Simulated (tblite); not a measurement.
**Geometry relaxation, with input and output: C₂H₂O₄**

The run: geometry relaxation of C₂H₂O₄ (oxalic acid), SMILES O=C(O)C(=O)O. Method and program: GFN2-xTB geometry optimisation, gas phase (tblite 0.8.0).

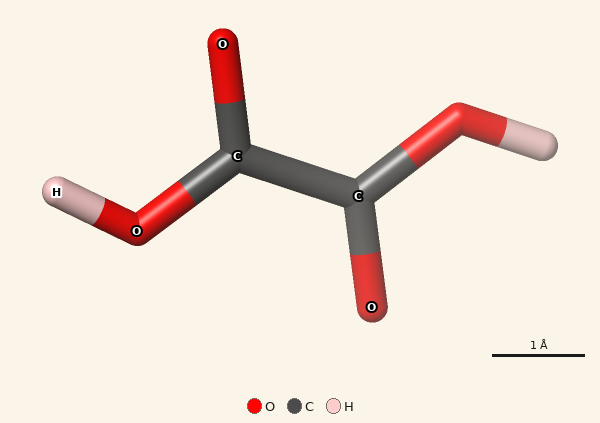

Figure 1. The starting structure (stick view, seen at a tilt). Bond lengths as drawn: C–C 1.45 Å, C–O 1.26 to 1.40 Å and H–O 1.00 to 1.01 Å.

### Input
```
{"job": {"kind": "relax", "xc": "GFN2-xTB", "basis": "xTB"}, "charge": 0, "multiplicity": 1}
O      1.008200    -0.221000    -1.398200
C      0.700900    -0.003200    -0.198600
O      1.727100     0.196600     0.739300
C     -0.710900     0.007400     0.137000
O     -1.018100     0.206600     1.353200
O     -1.727200    -0.204200    -0.757300
H      2.702100     0.198400     0.501600
H     -2.673100    -0.171200    -0.401700
```

The first line tells a small driver script what to run in tblite; the rest is the geometry in Å.

Machine: 1 CPU thread, shared host.

Launch command:
```bash
OMP_NUM_THREADS=1 python <driver script> task.json out
```

### Log
```
step      E/eV     max force
  0    -585.50615    6.764
  1    -585.84799    7.019
  2    -586.25995    1.668
  3    -586.36089    1.026
  4    -586.56639    0.920
  5    -586.58400    0.598
  6    -586.60037    0.652
  7    -586.61062    0.476
  8    -586.61728    0.215
  9    -586.61834    0.044
 10    -586.61845    0.040
 11    -586.61855    0.034
 12    -586.61866    0.045
 13    -586.61885    0.055
 14    -586.61905    0.046
 15    -586.61919    0.030
 16    -586.61925    0.021
 17    -586.61928    0.021
 18    -586.61931    0.022
 19    -586.61935    0.020
 20    -586.61937    0.013
 21    -586.61938    0.005
```

### Trajectory as extended XYZ (Å, eV, eV/Å), 22 frames, from step=0 to step=21
```
8
Properties=species:S:1:pos:R:3:forces:R:3 step=0 energy=-585.50615
O     1.0082   -0.2210   -1.3982   -0.4470   0.5930   3.0430
C     0.7009   -0.0032   -0.1986    4.7300  -0.7010  -4.3180
O     1.7271    0.1966    0.7393   -2.0220  -0.1330  -0.6660
C    -0.7109    0.0074    0.1370   -4.1500   0.6840   5.2970
O    -1.0181    0.2066    1.3532    0.6410  -0.5270  -3.3970
O    -1.7272   -0.2042   -0.7573    1.2240   0.2150   0.5770
H     2.7021    0.1984    0.5016   -1.7390  -0.1880  -0.5650
H    -2.6731   -0.1712   -0.4017    1.7630   0.0580   0.0300
8
Properties=species:S:1:pos:R:3:forces:R:3 step=1 energy=-585.84799
O     1.0018   -0.2125   -1.3547    1.9160  -1.0240  -5.9160
C     0.7685   -0.0132   -0.2602   -1.1990   0.8560   4.9880
O     1.6983    0.1947    0.7298   -0.6050  -0.0540  -0.4690
C    -0.7702    0.0172    0.2127    1.6820  -0.9320  -5.2950
O    -1.0090    0.1991    1.3046   -1.9290   1.1280   6.6540
O    -1.7097   -0.2012   -0.7491    0.4920   0.1450   0.4330
H     2.6773    0.1957    0.4936   -1.6330  -0.1290  -0.2540
H    -2.6479   -0.1704   -0.4012    1.2760   0.0110  -0.1420
8
Properties=species:S:1:pos:R:3:forces:R:3 step=2 energy=-586.25995
O     1.0158   -0.2191   -1.3935    0.4940   0.1050   0.3250
C     0.7711   -0.0083   -0.2320   -0.1720  -0.3030  -1.3570
O     1.6883    0.1940    0.7244   -0.6170   0.0030  -0.1090
C    -0.7676    0.0116    0.1845    0.3370   0.2420   1.6160
O    -1.0225    0.2066    1.3483   -0.3160  -0.0300  -0.2670
O    -1.7027   -0.1995   -0.7442    0.6620   0.0820   0.1020
H     2.6600    0.1942    0.4901   -1.3580  -0.1310  -0.3370
H    -2.6334   -0.1702   -0.4023    0.9700   0.0320   0.0270
8
Properties=species:S:1:pos:R:3:forces:R:3 step=3 energy=-586.36089
O     1.0262   -0.2193   -1.3991    0.3740   0.0680   0.1740
C     0.7706   -0.0112   -0.2436   -0.2820  -0.2100  -0.8690
O     1.6767    0.1938    0.7213   -0.7840  -0.0020  -0.0470
C    -0.7632    0.0135    0.1999    0.3050   0.1380   0.9620
O    -1.0304    0.2082    1.3560   -0.2040   0.0020  -0.0710
O    -1.6915   -0.1978   -0.7413    0.8340   0.0860   0.1400
H     2.6364    0.1920    0.4845   -0.9540  -0.1160  -0.3600
H    -2.6157   -0.1696   -0.4022    0.7110   0.0330   0.0710
8
Properties=species:S:1:pos:R:3:forces:R:3 step=4 energy=-586.56639
O     1.0683   -0.2201   -1.4218   -0.0830  -0.0380  -0.1910
C     0.7612   -0.0229   -0.2870   -0.6740   0.0860   0.6200
O     1.6087    0.1927    0.7106   -0.4380   0.0150   0.1650
C    -0.7444    0.0194    0.2531    0.2950  -0.0610  -0.4610
O    -1.0595    0.2152    1.3903    0.3060   0.0100   0.0240
O    -1.6242   -0.1896   -0.7256    0.3440   0.0150   0.0670
H     2.5433    0.1817    0.4544   -0.0020  -0.0430  -0.2290
H    -2.5444   -0.1670   -0.3986    0.2520   0.0150   0.0040
8
Properties=species:S:1:pos:R:3:forces:R:3 step=5 energy=-586.58400
O     1.0718   -0.2203   -1.4245   -0.3000   0.0410   0.3020
C     0.7504   -0.0236   -0.2865   -0.2970   0.0260   0.1760
O     1.5948    0.1929    0.7119   -0.1640   0.0150   0.1290
C    -0.7380    0.0200    0.2570    0.1790  -0.0810  -0.5650
O    -1.0579    0.2156    1.3914    0.3180   0.0300   0.1470
O    -1.6118   -0.1885   -0.7231    0.2130  -0.0120  -0.0420
H     2.5312    0.1798    0.4475   -0.1310  -0.0320  -0.1510
H    -2.5315   -0.1664   -0.3982    0.1820   0.0130   0.0040
8
Properties=species:S:1:pos:R:3:forces:R:3 step=6 energy=-586.60037
O     1.0685   -0.2189   -1.4177   -0.2970  -0.0120   0.0350
C     0.7321   -0.0247   -0.2859    0.2040   0.0940   0.3930
O     1.5759    0.1934    0.7161    0.0920   0.0000   0.0220
C    -0.7263    0.0192    0.2514   -0.1940   0.0680   0.3390
O    -1.0488    0.2166    1.3948    0.4630  -0.0740  -0.4530
O    -1.5930   -0.1875   -0.7216   -0.0910  -0.0710  -0.3030
H     2.5122    0.1768    0.4361   -0.2630  -0.0150  -0.0420
H    -2.5115   -0.1655   -0.3978    0.0870   0.0110   0.0090
8
Properties=species:S:1:pos:R:3:forces:R:3 step=7 energy=-586.61062
O     1.0604   -0.2187   -1.4142   -0.3220   0.0460   0.3480
C     0.7274   -0.0228   -0.2758    0.3450  -0.0140  -0.2170
O     1.5735    0.1937    0.7189    0.1290   0.0220   0.1230
C    -0.7250    0.0192    0.2486   -0.1030   0.0090   0.0370
O    -1.0369    0.2157    1.3890    0.2060   0.0020  -0.0040
O    -1.5905   -0.1886   -0.7261   -0.0910  -0.0540  -0.2330
H     2.5068    0.1760    0.4327   -0.2180  -0.0150  -0.0450
H    -2.5067   -0.1651   -0.3977    0.0530   0.0050  -0.0100
8
Properties=species:S:1:pos:R:3:forces:R:3 step=8 energy=-586.61728
O     1.0498   -0.2182   -1.4083   -0.1190   0.0130   0.1100
C     0.7287   -0.0212   -0.2697    0.1240  -0.0190  -0.1740
O     1.5738    0.1944    0.7236    0.0780   0.0240   0.1270
C    -0.7252    0.0189    0.2444   -0.0030  -0.0030  -0.0130
O    -1.0256    0.2154    1.3866    0.0190   0.0160   0.0890
O    -1.5908   -0.1903   -0.7328   -0.0100  -0.0170  -0.0720
H     2.5018    0.1753    0.4296   -0.0940  -0.0110  -0.0420
H    -2.5035   -0.1648   -0.3979    0.0030  -0.0020  -0.0270
8
Properties=species:S:1:pos:R:3:forces:R:3 step=9 energy=-586.61834
O     1.0458   -0.2182   -1.4069   -0.0210  -0.0060  -0.0190
C     0.7296   -0.0208   -0.2691    0.0270   0.0060  -0.0040
O     1.5736    0.1949    0.7269    0.0030   0.0070   0.0430
C    -0.7248    0.0188    0.2438    0.0130   0.0000   0.0050
O    -1.0220    0.2156    1.3872   -0.0200   0.0050   0.0370
O    -1.5896   -0.1909   -0.7354    0.0080   0.0000   0.0120
H     2.4977    0.1747    0.4273   -0.0010  -0.0060  -0.0340
H    -2.5013   -0.1647   -0.3984   -0.0090  -0.0050  -0.0390
8
Properties=species:S:1:pos:R:3:forces:R:3 step=10 energy=-586.61845
O     1.0452   -0.2183   -1.4071   -0.0080  -0.0040  -0.0140
C     0.7301   -0.0207   -0.2692   -0.0030   0.0070   0.0220
O     1.5734    0.1950    0.7278    0.0110   0.0010   0.0090
C    -0.7246    0.0189    0.2442    0.0090   0.0020   0.0100
O    -1.0220    0.2157    1.3877   -0.0150   0.0010   0.0160
O    -1.5891   -0.1909   -0.7355    0.0140   0.0010   0.0180
H     2.4969    0.1745    0.4265    0.0040  -0.0040  -0.0230
H    -2.5010   -0.1648   -0.3990   -0.0130  -0.0050  -0.0370
8
Properties=species:S:1:pos:R:3:forces:R:3 step=11 energy=-586.61855
O     1.0446   -0.2184   -1.4074   -0.0030   0.0020   0.0100
C     0.7305   -0.0206   -0.2690   -0.0170   0.0050   0.0270
O     1.5735    0.1952    0.7286    0.0090  -0.0040  -0.0230
C    -0.7243    0.0190    0.2448   -0.0010   0.0040   0.0190
O    -1.0223    0.2157    1.3884   -0.0060  -0.0010   0.0010
O    -1.5884   -0.1909   -0.7351    0.0120   0.0010   0.0130
H     2.4964    0.1743    0.4254    0.0120  -0.0020  -0.0140
H    -2.5010   -0.1650   -0.4003   -0.0070  -0.0050  -0.0330
8
Properties=species:S:1:pos:R:3:forces:R:3 step=12 energy=-586.61866
O     1.0437   -0.2185   -1.4073    0.0000   0.0070   0.0320
C     0.7308   -0.0203   -0.2684   -0.0280   0.0010   0.0220
O     1.5740    0.1953    0.7291    0.0140  -0.0060  -0.0420
C    -0.7240    0.0192    0.2458   -0.0150   0.0060   0.0260
O    -1.0228    0.2158    1.3893    0.0020  -0.0020  -0.0070
O    -1.5876   -0.1909   -0.7345    0.0100  -0.0010   0.0020
H     2.4962    0.1740    0.4238    0.0150  -0.0010  -0.0070
H    -2.5013   -0.1653   -0.4025    0.0010  -0.0040  -0.0250
8
Properties=species:S:1:pos:R:3:forces:R:3 step=13 energy=-586.61885
O     1.0419   -0.2185   -1.4064    0.0010   0.0120   0.0490
C     0.7307   -0.0197   -0.2670   -0.0320  -0.0060   0.0100
O     1.5754    0.1954    0.7294    0.0150  -0.0060  -0.0530
C    -0.7238    0.0196    0.2478   -0.0320   0.0050   0.0280
O    -1.0237    0.2160    1.3910    0.0070  -0.0010  -0.0070
O    -1.5862   -0.1909   -0.7335    0.0050  -0.0020  -0.0160
H     2.4965    0.1735    0.4210    0.0200   0.0000   0.0000
H    -2.5019   -0.1659   -0.4069    0.0170  -0.0020  -0.0110
8
Properties=species:S:1:pos:R:3:forces:R:3 step=14 energy=-586.61905
O     1.0398   -0.2183   -1.4049   -0.0010   0.0120   0.0440
C     0.7302   -0.0191   -0.2650   -0.0270  -0.0110  -0.0020
O     1.5773    0.1954    0.7292    0.0140  -0.0030  -0.0410
C    -0.7241    0.0201    0.2503   -0.0380   0.0030   0.0210
O    -1.0247    0.2162    1.3932    0.0030   0.0010  -0.0010
O    -1.5844   -0.1910   -0.7326    0.0020  -0.0030  -0.0290
H     2.4974    0.1728    0.4176    0.0190   0.0010   0.0030
H    -2.5025   -0.1666   -0.4124    0.0280   0.0000   0.0040
8
Properties=species:S:1:pos:R:3:forces:R:3 step=15 energy=-586.61919
O     1.0381   -0.2181   -1.4032   -0.0070   0.0070   0.0190
C     0.7293   -0.0188   -0.2632   -0.0110  -0.0100  -0.0040
O     1.5791    0.1954    0.7284    0.0090   0.0010  -0.0140
C    -0.7248    0.0205    0.2524   -0.0250  -0.0020   0.0070
O    -1.0256    0.2164    1.3950   -0.0090   0.0020   0.0040
O    -1.5831   -0.1911   -0.7324    0.0020  -0.0010  -0.0260
H     2.4986    0.1723    0.4149    0.0130   0.0000   0.0010
H    -2.5025   -0.1672   -0.4166    0.0260   0.0010   0.0140
8
Properties=species:S:1:pos:R:3:forces:R:3 step=16 energy=-586.61925
O     1.0375   -0.2179   -1.4024   -0.0110   0.0020  -0.0020
C     0.7286   -0.0189   -0.2625    0.0010  -0.0050   0.0010
O     1.5798    0.1954    0.7278    0.0060   0.0030   0.0040
C    -0.7255    0.0206    0.2532   -0.0060  -0.0040  -0.0020
O    -1.0261    0.2166    1.3958   -0.0180   0.0020   0.0020
O    -1.5825   -0.1912   -0.7328    0.0050   0.0020  -0.0140
H     2.4993    0.1722    0.4140    0.0070   0.0000  -0.0030
H    -2.5020   -0.1674   -0.4177    0.0160   0.0010   0.0140
8
Properties=species:S:1:pos:R:3:forces:R:3 step=17 energy=-586.61928
O     1.0372   -0.2178   -1.4021   -0.0120  -0.0010  -0.0090
C     0.7284   -0.0190   -0.2623    0.0060  -0.0010   0.0050
O     1.5801    0.1955    0.7276    0.0040   0.0030   0.0090
C    -0.7260    0.0206    0.2533    0.0060  -0.0040  -0.0050
O    -1.0265    0.2166    1.3959   -0.0210   0.0000  -0.0030
O    -1.5823   -0.1912   -0.7332    0.0060   0.0030  -0.0030
H     2.4997    0.1721    0.4138    0.0030  -0.0010  -0.0040
H    -2.5014   -0.1674   -0.4176    0.0080   0.0010   0.0110
8
Properties=species:S:1:pos:R:3:forces:R:3 step=18 energy=-586.61931
O     1.0366   -0.2177   -1.4020   -0.0110  -0.0030  -0.0100
C     0.7282   -0.0192   -0.2620    0.0080   0.0030   0.0070
O     1.5804    0.1956    0.7275    0.0030   0.0010   0.0090
C    -0.7263    0.0204    0.2535    0.0150  -0.0020  -0.0050
O    -1.0275    0.2167    1.3959   -0.0200  -0.0020  -0.0090
O    -1.5819   -0.1911   -0.7338    0.0060   0.0030   0.0070
H     2.5000    0.1721    0.4135   -0.0010   0.0000  -0.0040
H    -2.5006   -0.1674   -0.4173    0.0010   0.0000   0.0060
8
Properties=species:S:1:pos:R:3:forces:R:3 step=19 energy=-586.61935
O     1.0355   -0.2175   -1.4018   -0.0070  -0.0040  -0.0060
C     0.7282   -0.0194   -0.2614    0.0070   0.0060   0.0070
O     1.5811    0.1957    0.7275    0.0010  -0.0020   0.0050
C    -0.7264    0.0203    0.2539    0.0170   0.0000  -0.0030
O    -1.0291    0.2167    1.3959   -0.0140  -0.0040  -0.0140
O    -1.5811   -0.1909   -0.7343    0.0040   0.0020   0.0130
H     2.5005    0.1720    0.4128   -0.0040   0.0000  -0.0040
H    -2.4996   -0.1674   -0.4171   -0.0050   0.0000   0.0010
8
Properties=species:S:1:pos:R:3:forces:R:3 step=20 energy=-586.61937
O     1.0343   -0.2175   -1.4016   -0.0020  -0.0030   0.0010
C     0.7283   -0.0194   -0.2608    0.0030   0.0070   0.0040
O     1.5818    0.1958    0.7275    0.0000  -0.0040   0.0000
C    -0.7263    0.0202    0.2542    0.0100   0.0030   0.0000
O    -1.0307    0.2168    1.3958   -0.0060  -0.0040  -0.0110
O    -1.5804   -0.1908   -0.7345    0.0010   0.0000   0.0100
H     2.5010    0.1718    0.4120   -0.0030   0.0010  -0.0020
H    -2.4989   -0.1675   -0.4173   -0.0050   0.0000  -0.0010
8
Properties=species:S:1:pos:R:3:forces:R:3 step=21 energy=-586.61938
O     1.0338   -0.2175   -1.4014    0.0010  -0.0020   0.0030
C     0.7284   -0.0193   -0.2605    0.0000   0.0040   0.0010
O     1.5822    0.1958    0.7276    0.0000  -0.0030  -0.0010
C    -0.7261    0.0203    0.2544    0.0020   0.0030   0.0000
O    -1.0314    0.2167    1.3958   -0.0010  -0.0030  -0.0040
O    -1.5801   -0.1907   -0.7343    0.0000  -0.0010   0.0030
H     2.5011    0.1718    0.4115   -0.0010   0.0010  -0.0010
H    -2.4988   -0.1676   -0.4176   -0.0020   0.0010   0.0000
```

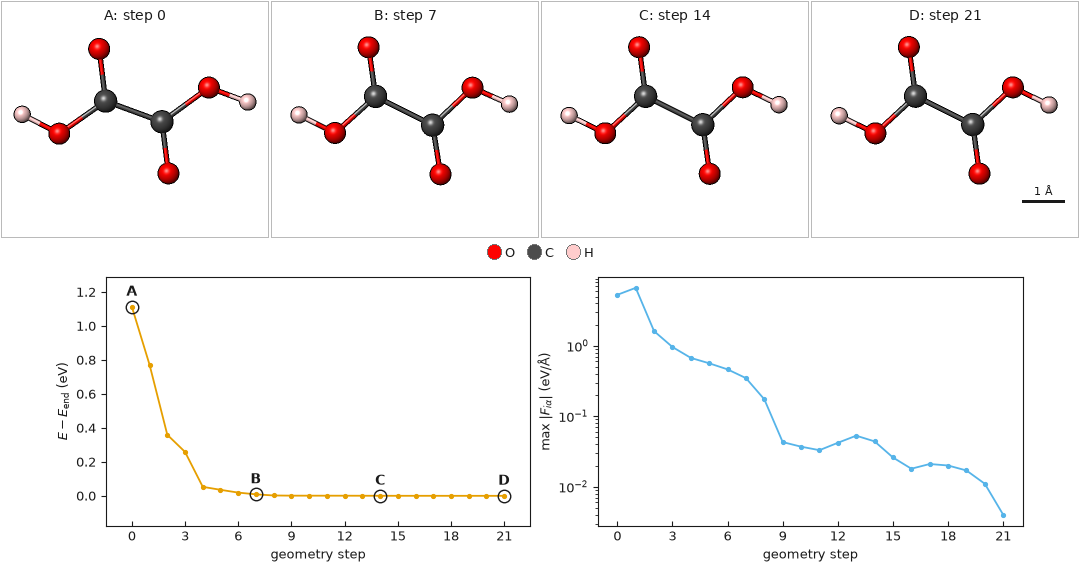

Figure 2. Frames of the relaxation (ball-and-stick view, seen at a tilt) above the curves, on which the letters mark them (steps are counted from 0).

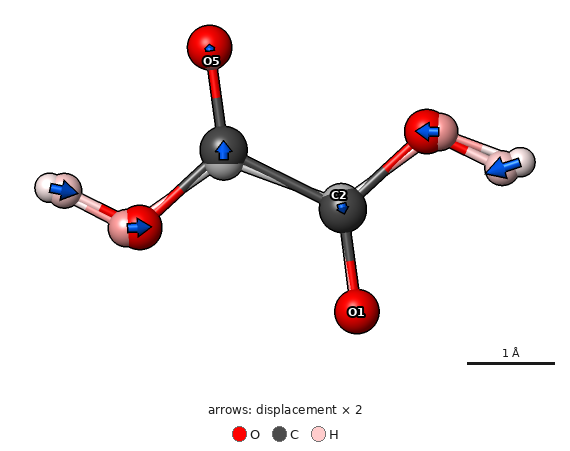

Figure 3. Start (faint) and end (solid) with the displacements as blue arrows, magnified 2 times (ball-and-stick view, seen at a tilt). The two geometries are laid on each other by the best rigid fit. Over 21 geometry steps the energy falls by 1.113 eV. The largest force component goes from 5.3 to 0.004 eV/Å. The largest move after the best rigid fit is that of H7, 0.22 Å. By element the largest moves are H 0.22 Å, O 0.15 Å, C 0.12 Å. Distances before and after: C2–C4 1.451 → 1.543 Å, C2–O3 1.405 → 1.323 Å, C4–O5 1.270 → 1.198 Å, O1–C2 1.257 → 1.198 Å. Among the angles that change: C2–C4–O6 124.7° → 110.8°, O3–C2–C4 123.7° → 110.8°, C2–O3–H7 123.5° → 111.3°. (Atoms are counted from 1 in the order of the input.)

### Key numbers

```json
{"quantity": "outcome", "value": "converged"}
{"quantity": "total energy", "value": "−586.6194 eV"}
{"quantity": "peak memory", "value": "0.18 GiB"}
```

The GFN2-xTB geometry optimisation behind this (8 atoms in its input) took 0.05 s (wall time) on one thread of Arm Neoverse V2. The machine was shared with other jobs.
